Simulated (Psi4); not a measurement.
## CH$_{2}$Se: excited-state calculation

System: CH$_{2}$Se.
Method: TDA (B3LYP)/6-311G**, RKS (Psi4 1.11).

The geometry was optimised with B3LYP/6-311G**.

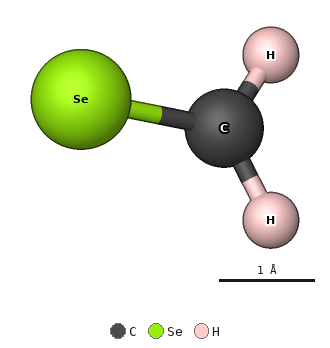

The structure (ball-and-stick view, seen at a tilt). Bond lengths as drawn: C–H 1.09 Å and C–Se 1.75 Å.

### The input (ch2se.inp)
```python
memory 1600 mb

molecule m {
  C
  Se 1 1.754603
  H 1 1.086982 2 121.75649
  H 1 1.087051 3 116.48684 2 -179.99514
}

set {
  basis        6-311G**
  save_jk      true
  df_basis_scf def2-universal-jkfit
}

from psi4.driver.procrouting.response.scf_response import tdscf_excitations
energy_value, wavefunction = energy('b3lyp', return_wfn=True)
states = tdscf_excitations(wavefunction, states=6, tda=True)
```

Launch command:
```bash
psi4 ch2se.inp ch2se.out -n 1
```

### Output
```
Psi4 1.11 release

   => Loading Basis Set <=

    Name: 6-311G**
    Role: ORBITAL
    Keyword: BASIS

         ---------------------------------------------------------
                                   SCF
                              RKS Reference
                        1 Threads,   1525 MiB Core
         ---------------------------------------------------------

  ==> Geometry <==

    Molecular point group: c1
    Full point group: C1

    Geometry (in Angstrom), charge = 0, multiplicity = 1:

       Center              X                  Y                   Z               Mass
    ------------   -----------------  -----------------  -----------------  -----------------
         C           -0.000000885473     0.000000610185    -1.480521464131    12.000000000000
         SE          -0.000000885473     0.000000610185     0.274081535869    79.916521800000
         H           -0.000000885473     0.924253376668    -2.052611222798     1.007825032230
         H            0.000081643124    -0.924309027256    -2.052650439036     1.007825032230

  Running in c1 symmetry.

  Rotational constants: A =      9.78978  B =      0.41318  C =      0.39645 [cm^-1]
  Rotational constants: A = 293490.34577  B =  12386.97274  C =  11885.34322 [MHz]
  Nuclear repulsion =   82.026241511204503

  Charge       = 0
  Multiplicity = 1
  Electrons    = 42
  Nalpha       = 21
  Nbeta        = 21

  ==> Algorithm <==

  SCF Algorithm Type is DF.
  DIIS enabled.
  MOM disabled.
  Fractional occupation disabled.
  Guess Type is SAD.
  Energy threshold   = 1.00e-06
  Density threshold  = 1.00e-06
  Integral threshold = 1.00e-12

  ==> Primary Basis <==

  Basis Set: 6-311G**
    Blend: 6-311G**
    Number of shells: 34
    Number of basis functions: 74
    Number of Cartesian functions: 78
    Spherical Harmonics?: true
    Max angular momentum: 2

  ==> DFT Potential <==

   => LibXC <=

    Version 7.1.2

   => Composite Functional: B3LYP <=

    B3LYP Hyb-GGA Exchange-Correlation Functional

    Deriv               =              1
    GGA                 =           TRUE
    Meta                =          FALSE

    Exchange Hybrid     =           TRUE
    MP2 Hybrid          =          FALSE

   => Exchange Functionals <=

    0.0800   Slater exchange
    0.7200         Becke 88

   => Exact (HF) Exchange <=

    0.2000               HF

   => Correlation Functionals <=

    0.1900   Vosko, Wilk & Nusair (VWN5_RPA)
    0.8100   Lee, Yang & Parr

   => LibXC Density Thresholds  <==

    XC_HYB_GGA_XC_B3LYP:  1.00E-15

   => Molecular Quadrature <=

    Radial Scheme          =       TREUTLER
    Pruning Scheme         =           NONE
    Nuclear Scheme         =       TREUTLER

    Blocking Scheme        =         OCTREE
    BS radius alpha        =              1
    Pruning alpha          =              1
    Radial Points          =             75
    Spherical Points       =            302
    Total Points           =          86297
    Total Blocks           =            704
    Max Points             =            256
    Max Functions          =             74
    Weights Tolerance      =       1.00E-15

   => Loading Basis Set <=

    Name: DEF2-UNIVERSAL-JKFIT
    Role: JKFIT
    Keyword: DF_BASIS_SCF

  ==> Integral Setup <==

  DFHelper Memory: AOs need 0.018 GiB; user supplied 0.981 GiB.
  SCF_SUBTYPE=INCORE selected. In-core MEM_DF algorithm will be used.
  Using in-core AOs.

  ==> MemDFJK: Density-Fitted J/K Matrices <==

    J tasked:                   Yes
    K tasked:                   Yes
    wK tasked:                   No
    Memory [MiB]:              1004
    Algorithm:                 Core
    Schwarz Cutoff:           1E-12
    Mask sparsity (%):       0.0000
    Fitting Condition:        1E-10

   => Auxiliary Basis Set <=

  Basis Set: DEF2-UNIVERSAL-JKFIT
    Blend: DEF2-UNIVERSAL-JKFIT
    Number of shells: 97
    Number of basis functions: 377
    Number of Cartesian functions: 500
    Spherical Harmonics?: true
    Max angular momentum: 5

  Cached 100.0% of DFT collocation blocks in 0.137 [GiB].

  Minimum eigenvalue in the overlap matrix is 9.1673483694E-03.
  Reciprocal condition number of the overlap matrix is 1.8230818905E-03.
    Using symmetric orthogonalization.

  ==> Pre-Iterations <==

  SCF Guess: Superposition of Atomic Densities via on-the-fly atomic UHF (no occupation information).

   -------------------------
    Irrep   Nso     Nmo
   -------------------------
     A         74      74
   -------------------------
    Total      74      74
   -------------------------

  ==> Iterations <==

                           Total Energy        Delta E     RMS |[F,P]|

   @DF-RKS iter SAD: -2438.03975505350581   -2.43804e+03   0.00000e+00
   @DF-RKS iter   1: -2439.92351232436022   -1.88376e+00   3.81832e-02 ADIIS/DIIS
   @DF-RKS iter   2: -2439.56766540142826    3.55847e-01   4.66608e-02 ADIIS/DIIS
   @DF-RKS iter   3: -2440.81472065399930   -1.24706e+00   2.34526e-03 ADIIS/DIIS
   @DF-RKS iter   4: -2440.76570879510700    4.90119e-02   4.51485e-03 ADIIS/DIIS
   @DF-RKS iter   5: -2440.83111137837386   -6.54026e-02   1.28277e-04 ADIIS/DIIS
   @DF-RKS iter   6: -2440.83116078667717   -4.94083e-05   4.29486e-05 DIIS
   @DF-RKS iter   7: -2440.83116704073564   -6.25406e-06   2.62666e-06 DIIS
   @DF-RKS iter   8: -2440.83116706656574   -2.58301e-08   6.74902e-07 DIIS
  Energy and wave function converged.

  ==> Post-Iterations <==

   Electrons on quadrature grid:
      Ntotal   =   42.0000012557 ; deviation = 1.256e-06

    Orbital Energies [Eh]
    ---------------------

    Doubly Occupied:

       1A   -453.872036     2A    -58.068178     3A    -52.122625
       4A    -52.121517     5A    -52.118362     6A    -10.245026
       7A     -7.812655     8A     -5.758900     9A     -5.757065
      10A     -5.745258    11A     -2.110858    12A     -2.109791
      13A     -2.100254    14A     -2.098973    15A     -2.096480
      16A     -0.774250    17A     -0.606889    18A     -0.465575
      19A     -0.385010    20A     -0.305494    21A     -0.226603

    Virtual:

      22A     -0.108813    23A      0.033130    24A      0.093271
      25A      0.094280    26A      0.260260    27A      0.268383
      28A      0.276259    29A      0.279822    30A      0.308569
      31A      0.315219    32A      0.429644    33A      0.436613
      34A      0.448309    35A      0.483918    36A      0.525419
      37A      0.563153    38A      0.672483    39A      0.716377
      40A      0.822614    41A      1.026334    42A      1.333466
      43A      1.401343    44A      1.406983    45A      1.588117
      46A      1.648909    47A      1.685220    48A      1.723204
      49A      1.763417    50A      1.781994    51A      1.904123
      52A      2.043904    53A      2.398817    54A      2.410039
      55A      2.439867    56A      2.575440    57A      2.626395
      58A      2.911717    59A      2.992586    60A      3.000961
      61A      3.052000    62A      3.154815    63A      3.458851
      64A      3.669387    65A      6.734698    66A      6.775027
      67A      6.813329    68A      6.938171    69A     23.713078
      70A     51.504636    71A    260.471502    72A    260.492950
      73A    260.625579    74A    960.165087

    Final Occupation by Irrep:
              A
    DOCC [    21 ]
    NA   [    21 ]
    NB   [    21 ]

  @DF-RKS Final Energy: -2440.83116706656574

   => Energetics <=

    Nuclear Repulsion Energy =             82.0262415112045034
    One-Electron Energy =               -3559.1479671649403826
    Two-Electron Energy =                1111.3559592764049739
    DFT Exchange-Correlation Energy =     -75.0654006892349912
    Empirical Dispersion Energy =           0.0000000000000000
    VV10 Nonlocal Energy =                  0.0000000000000000
    Total Energy =                      -2440.8311670665657402

Computation Completed

Properties will be evaluated at   0.000000,   0.000000,   0.000000 [a0]

Properties computed using the SCF density matrix

 Multipole Moments:

 ------------------------------------------------------------------------------------
     Multipole            Electronic (a.u.)      Nuclear  (a.u.)        Total (a.u.)
 ------------------------------------------------------------------------------------

 L = 1.  Multiply by 2.5417464519 to convert [e a0] to [Debye]
 Dipole X            :         -0.0000589            0.0000857            0.0000268
 Dipole Y            :          0.0000643           -0.0000590            0.0000052
 Dipole Z            :          6.3272769           -6.9345734           -0.6072965
 Magnitude           :                                                    0.6072965

 ------------------------------------------------------------------------------------

	total time  =          4 seconds =       0.07 minutes

******************************************************************************************
**********                               WARNING                                **********
**********       The names of excited state variables changed between 1.5       **********
**********     and 1.6. For a quick solution, remove the symmetry specifier     **********
**********   from the variable name. For full details, see 'Notes on Psivars'   **********
**********                        in the documentation.                         **********
******************************************************************************************

         ---------------------------------------------------------
                         TDSCF excitation energies
         ---------------------------------------------------------

  ==> Options <==

     Residual threshold  : 1.0000e-04
     Initial guess       : denominators
     Reference           : RHF
     Solver type         : TDA (Davidson)

  ==> Requested Excitations <==

      6 singlet states with A symmetry

  ==> Seeking the lowest 6 singlet states with A symmetry

                         Generalized Davidson Solver

  ==> Options <==

    Max number of iterations        = 60
    Eigenvector tolerance           = 1.0000e-04
    Max number of expansion vectors = 1200

  => Iterations <=
                           Max[D[value]]     Max[|R|]   # vectors
  DavidsonSolver iter   1:   2.86820e-01  1.30474e-01     24
  DavidsonSolver iter   2:   1.88849e-02  2.02280e-02     30
  DavidsonSolver iter   3:   1.34619e-04  4.98793e-03     36
  DavidsonSolver iter   4:   5.03925e-06  3.00578e-04     41
  DavidsonSolver iter   5:   4.67074e-08  7.60225e-05     42      Converged

******************************************************************************************
**********                               WARNING                                **********
**********  Length-gauge rotatory strengths are **NOT** gauge-origin invariant  **********
******************************************************************************************

                                    Excitation Energy         Total Energy        Oscillator Strength             Rotatory Strength
     #   Sym: GS->ES (Trans)        au              eV              au          au (length)    au (velocity)    au (length)    au (velocity)
    ---- -------------------- --------------- --------------- --------------- --------------- --------------- --------------- ---------------
     1        A->A (1 A)       0.07003         1.90553        -2440.76114      0.0000          0.0000         -0.0000          0.0000
     2        A->A (1 A)       0.22313         6.07176        -2440.60803      0.0004          0.0090          0.0000          0.0000
     3        A->A (1 A)       0.22814         6.20794        -2440.60303      0.0144          0.0005         -0.0000         -0.0000
     4        A->A (1 A)       0.23254         6.32784        -2440.59862      0.2613          0.0049          0.0000          0.0000
     5        A->A (1 A)       0.27919         7.59721        -2440.55197      0.0009          0.0004          0.0000         -0.0000
     6        A->A (1 A)       0.28628         7.78995        -2440.54489      0.1279          0.0492          0.0000          0.0000

Contributing excitations
Only contributions with abs(coeff) > 1.00e-01 will be printed:

Excited State    1 (1 A):   0.07003 au   650.65 nm f = 0.0000
  Sums of squares: Xssq =  1.000000e+00
     21a  ->  22a    -0.999691 (99.938%)

Excited State    2 (1 A):   0.22313 au   204.20 nm f = 0.0004
  Sums of squares: Xssq =  1.000000e+00
     21a  ->  23a     0.995936 (99.189%)

Excited State    3 (1 A):   0.22814 au   199.72 nm f = 0.0144
  Sums of squares: Xssq =  1.000000e+00
     19a  ->  22a     0.990036 (98.017%)

Excited State    4 (1 A):   0.23254 au   195.93 nm f = 0.2613
  Sums of squares: Xssq =  1.000000e+00
     19a  ->  23a    -0.201166 ( 4.047%)
     19a  ->  25a    -0.193559 ( 3.746%)
     20a  ->  22a     0.923823 (85.345%)
     21a  ->  24a     0.118943 ( 1.415%)
     21a  ->  30a     0.142031 ( 2.017%)

Excited State    5 (1 A):   0.27919 au   163.20 nm f = 0.0009
  Sums of squares: Xssq =  1.000000e+00
     21a  ->  25a     0.995927 (99.187%)

Excited State    6 (1 A):   0.28628 au   159.16 nm f = 0.1279
  Sums of squares: Xssq =  1.000000e+00
     21a  ->  24a     0.989408 (97.893%)

******************************************************************************************
**********                               WARNING                                **********
**********       The names of excited state variables changed between 1.5       **********
**********     and 1.6. For a quick solution, remove the symmetry specifier     **********
**********   from the variable name. For full details, see 'Notes on Psivars'   **********
**********                        in the documentation.                         **********
******************************************************************************************

    Psi4 run time: 0:00:11.99
```

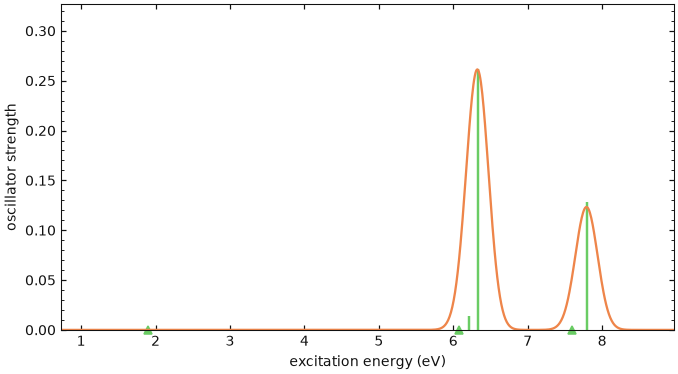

Computed excitations as sticks (degenerate states added up, dark ones marked on the axis), with a Gaussian envelope of 0.35 eV full width at half maximum, scaled to the tallest. Of the 6 states the lowest lies at 1.91 eV (f = 0.000); the strongest line is at 6.33 eV, or 196 nm (f = 0.261).

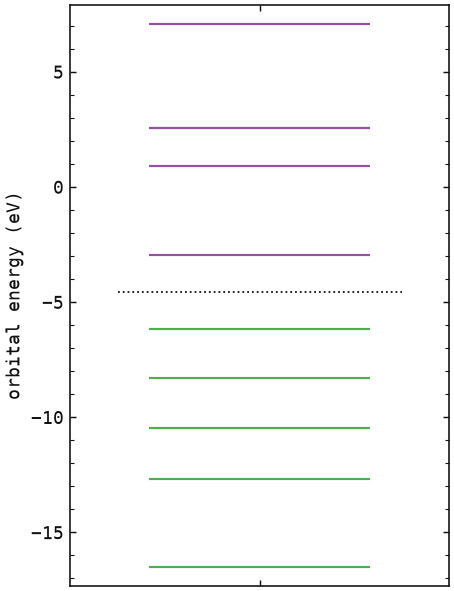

Orbital energies near the frontier; the dotted line parts filled from empty levels, and levels within 0.02 eV of each other stand side by side. Highest filled −6.17 eV, lowest empty −2.96 eV, 3.21 eV apart.

### Key numbers

- outcome: converged
- total energy: −2440.831167 hartree
- basis functions: 74
- HOMO: −6.17 eV
- LUMO: −2.96 eV
- dipole moment: 1.54 D
- lowest excitation: 1.91 eV
- hardware: 1 thread of Intel Xeon @ 2.50GHz (Skylake/Cascade Lake), 12 GiB of memory available, shared host
- wall time: 15 s
- peak memory: 0.37 GiB
